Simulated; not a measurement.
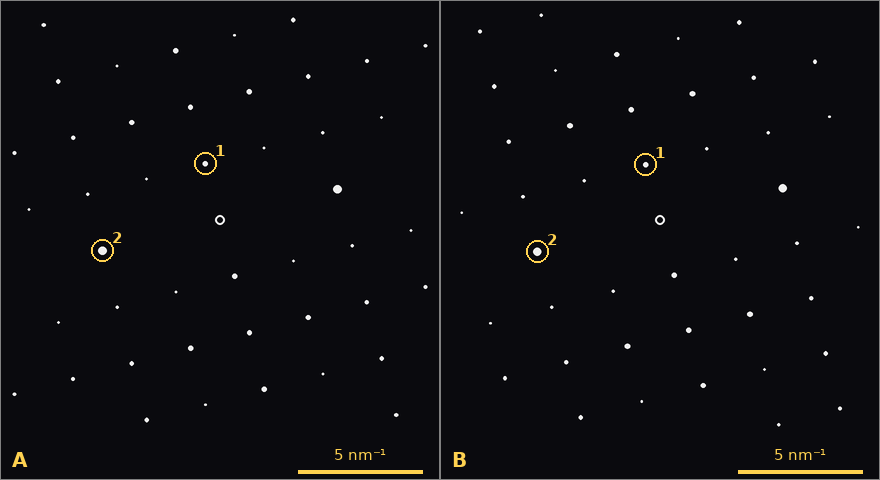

Kinematic electron diffraction patterns (120 kV, B = 0.5 Å², same scale) along [011] of the run's own cell, for the start and the end of one relaxation of CaGeBr with DFT PBE, scalar-relativistic, plane waves, PAW. k mesh 10×8×4. The start is a generated model structure, and the relaxation ends in the nearest stationary point of its symmetry, not necessarily the ground state. Spot 1 is 0 -1 1 and spot 2 is 2 0 0 in both.

Start structure:

```yaml
crystal:
  lattice:
    - [3.90702, 0.00000, 0.00000]
    - [0.00000, 4.99485, 0.00000]
    - [0.00000, 0.00000, 8.77331]
  atoms:
    - { symbol: Ca, position: [0.00000, 0.50000, 0.21353] }
    - { symbol: Ca, position: [0.50000, 0.00000, 0.78647] }
    - { symbol: Ge, position: [0.50000, 0.50000, 0.49083] }
    - { symbol: Ge, position: [0.00000, 0.00000, 0.50917] }
    - { symbol: Br, position: [0.50000, 0.50000, 0.93537] }
    - { symbol: Br, position: [0.00000, 0.00000, 0.06463] }
```

Which pattern belongs to the start structure, and which to the relaxed one?

B is the start: its cell gives d(1) = 4.341 Å, d(2) = 1.954 Å and an angle of 90.0°. A is the relaxed structure, with d(1) = 4.242 Å (-2.3 %), d(2) = 2.037 Å (+4.3 %) and 90.0°.

Summarise the relaxation behind the change.

The volume changed by +0.9 % to 28.78 Å³ an atom; with the mean shift removed, the atoms moved by up to 0.07 Å relative to the cell; the space group stayed Pmmn (No. 59); the free energy fell by 4.3 meV an atom. Relaxed cell: a = 4.075 Å, b = 4.854 Å, c = 8.731 Å, α = 90.00°, β = 90.00°, γ = 90.00°.

Cost: the PBE cell relaxation behind this (6 atoms in its input) took 4.9 min (wall time) on one thread of Arm Neoverse V2, with a peak memory of 0.69 GiB. Launch command: `dft run input.yaml --threads 1 --pin off --max-ram 2560MiB --backend cpu --events-out ev --progress --plain --runs-dir out`. The host was shared, so the time is rough. The program was a development build.
